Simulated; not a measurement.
# Calculations on TaNH$_{4}$OCl$_{4}$

Part 1: Relaxation

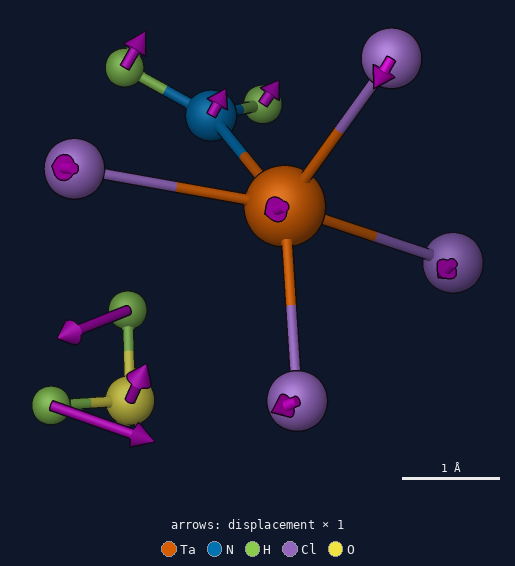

This is a relaxation of TaNH4OCl4. The starting structure is drawn; purple arrows show the displacements, at their true length. The two geometries are superimposed by the best rigid fit.

The picture is a ball-and-stick view, seen from a free direction.

The run was meant to prepare an end point of a later path (reaction) calculation, from a guessed geometry; whether the relaxed structure still is that end point isn't judged here.

These are results of RKS PBE/def2-SVP, not measurements. (no spin polarisation; force threshold 0.03 eV/Å; at most 50 steps)

Atoms of which element are displaced furthest, and by how much?

Hydrogen: up to 1.19 Å, against 0.52 Å for oxygen.

What did the optimiser do to the structure, and how much energy did it gain?

Over 18 accepted moves (21 points after the start) the energy falls by 13.3 kcal/mol. Largest force component: 1.7 eV/Å at the start, 0.0098 eV/Å at the end. The line search rejected the trial steps at points 4, 10, 14 of the run, counted from 0. The largest move after the best rigid fit is that of an H atom, 1.19 Å. Largest moves by element: H 1.19 Å, O 0.52 Å, Cl 0.44 Å, Ta 0.39 Å, N 0.34 Å. Some distances before and after: O–Ta 3.207 → 2.359 Å, H–Ta 3.471 → 2.737 Å, H–Ta 2.981 → 2.800 Å, N–Ta 2.107 → 1.994 Å. New bonds form, among them: O–Ta (3.21 → 2.36 Å). Among the angles between lasting bonds that change: N–Ta–Cl 144.4° → 161.4°, Cl–Ta–Cl 106.0° → 96.3°, N–Ta–Cl 109.6° → 102.3°.

Limits of the set-up: the start holds two separate molecules, 2.3 Å apart at their closest, whose relative position is a soft coordinate and is computed without a dispersion correction.

Part 2: Relaxation

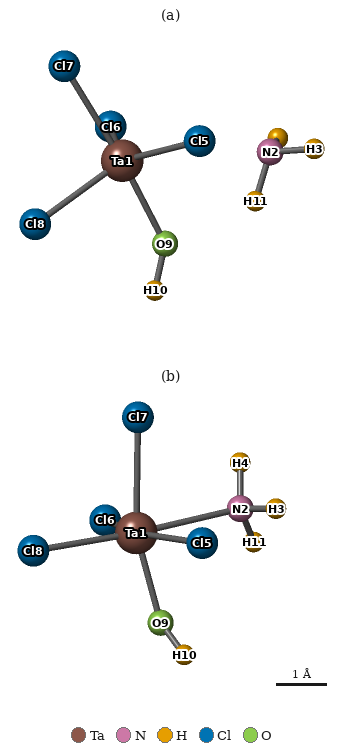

The structure of TaNH4OCl4 before (top) and after (bottom) a relaxation, at one scale.

A ball-and-stick model, seen at a tilt.

The run was meant to prepare an end point of a later path (reaction) calculation, from a guessed geometry; whether the relaxed structure still is that end point isn't judged here.

These are results of RKS PBE/def2-SVP, not measurements.

The input:
```yaml
crystal:
  periodic: [false, false, false]
  atoms:
    - { symbol: Ta, position_ang: [-0.483267, -0.305458, 0.213326] }
    - { symbol: "N", position_ang: [2.851056, -0.077072, 0.253532] }
    - { symbol: H, position_ang: [3.417502, 0.159051, 1.077479] }
    - { symbol: H, position_ang: [3.433135, 0.045242, -0.583908] }
    - { symbol: Cl, position_ang: [0.153039, 0.529409, 2.28529] }
    - { symbol: Cl, position_ang: [0.306574, -0.028919, -1.957703] }
    - { symbol: Cl, position_ang: [-1.862405, 1.574952, -0.098254] }
    - { symbol: Cl, position_ang: [-2.381638, -1.620097, 0.328598] }
    - { symbol: O, position_ang: [0.564864, -1.968201, 0.450225] }
    - { symbol: H, position_ang: [0.391011, -2.921543, 0.543466] }
    - { symbol: H, position_ang: [2.594128, -1.086566, 0.322648] }
basis:
  gaussian: { orbitals: def2-SVP }
hamiltonian:
  xc: pbe
relax:
  f_tol: 0.03
  max_steps: 50
```

Run as
```bash
dft run input.yaml --threads 4 --pin off --max-ram 5120MiB --backend cpu --events-out ev --progress --plain --runs-dir out
```

Summarise the run.

The largest move after the best rigid fit is that of Cl7, 1.62 Å. By element the largest moves are Cl 1.62 Å, H 1.30 Å, N 0.65 Å, Ta 0.47 Å, O 0.38 Å. Some distances before and after: Ta1–H3 4.022 → 2.891 Å, Ta1–H4 4.012 → 2.902 Å, Ta1–N2 3.342 → 2.371 Å, Ta1–H11 3.177 → 2.922 Å. New bonds form, among them: Ta1–N2 (3.34 → 2.37 Å). Bond angles that change, for instance: Cl5–Ta1–Cl6 134.2° → 161.6°, Cl5–Ta1–Cl8 112.6° → 99.4°, Cl7–Ta1–O9 175.9° → 164.2°. Over 28 accepted moves (34 points after the start) the energy falls by 1.051 eV. The largest force component goes from 1.2 to 0.015 eV/Å. The line search rejected the trial steps at points 14, 17, 22, 29, 31, 33 of the run, counted from 0. The forces were under the threshold at step 24 (counted from 0), but the run went on from there.

Limits of the set-up: the start holds two separate molecules, 2.2 Å apart at their closest, whose relative position is a soft coordinate and is computed without a dispersion correction.

Part 3: Path

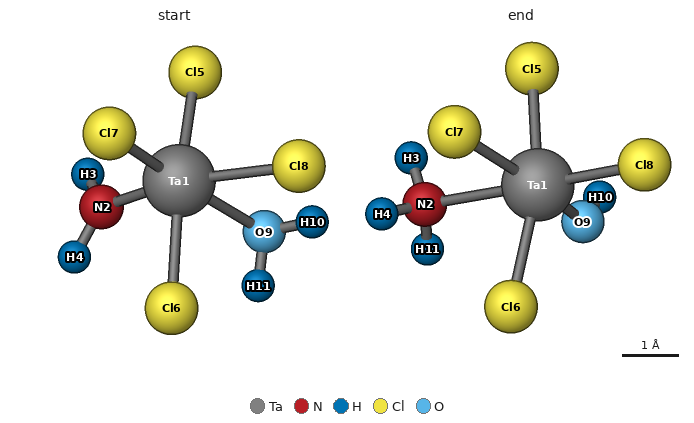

The two relaxed end points of a path for TaNH4OCl4. The picture is a ball-and-stick view, seen from a free direction.

The calculation used RKS PBE/def2-SVP.

Set-up: 5 movable images; climbing image; force threshold 0.05 eV/Å; iteration limit 60.

Start:
```xyz
11

Ta    0.2231   -0.0539    0.1811
N     2.1180    0.5658    0.2356
H     2.6085    0.8439    1.0933
H     2.7643    0.5458   -0.5615
Cl    0.2424    0.2891    2.4982
Cl    0.7827   -0.8547   -1.9907
Cl   -0.8962    1.8507   -0.4794
Cl   -1.7309   -1.4801    0.3144
O     1.0883   -2.1735    0.7521
H     0.2650   -2.7078    0.8481
H     1.5188   -2.5244   -0.0564
```

End:
```xyz
11

Ta   -0.0908   -0.5733    0.1146
N     2.2174   -0.0330    0.1097
H     2.5040    0.3012    1.0420
H     2.4164    0.7208   -0.5634
Cl    0.1360    0.0367    2.4263
Cl    0.4344   -1.0963   -2.1213
Cl   -0.2528    1.7546   -0.3571
Cl   -2.3656   -0.9920    0.0560
O     0.5052   -2.3002    0.6917
H     0.6714   -2.6777    1.5736
H     2.8083   -0.8399   -0.1373
```

Predict the minimum-energy path and its barrier.

Answer. The highest point, image 2, lies 0.34 eV above the start and 1.17 eV above the end; the end is at −0.82 eV relative to the start. A hydrogen atom shifts from one atom to another. Breaking: O9–H11 (0.98 → 1.15 at the top → 2.85 Å). Forming: N2–H11 (3.16 → 1.40 at the top → 1.03 Å). The band converged in 31 iterations. The largest component of the band force went from 23 to 0.025 eV/Å. The climbing image converged on the top of the path. Its vibrational analysis gives one imaginary mode (843i cm⁻¹), as a transition state must have.

Energies of the converged images:

| image | path (Å) | E (eV) |
| --- | --- | --- |
| 0 | 0.00 | 0.000 |
| 1 | 1.03 | 0.061 |
| 2 | 2.07 | 0.344 |
| 3 | 3.64 | -0.810 |
| 4 | 5.21 | -0.806 |
| 5 | 6.77 | -0.809 |
| 6 | 8.34 | -0.823 |

The geometry at the top of the path:

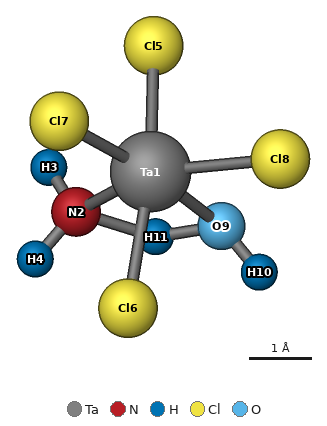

Wall times: PBE/def2-SVP relaxation (2 runs, 11 atoms), 69 s to 1.8 min each; PBE/def2-SVP vibrational analysis, 2 min; PBE/def2-SVP path search (11 atoms), 7.7 min. They ran on 4 threads of Arm Neoverse V2. Each time covers all that its run computed. The hosts were shared, so the times are rough. The program was a development build.
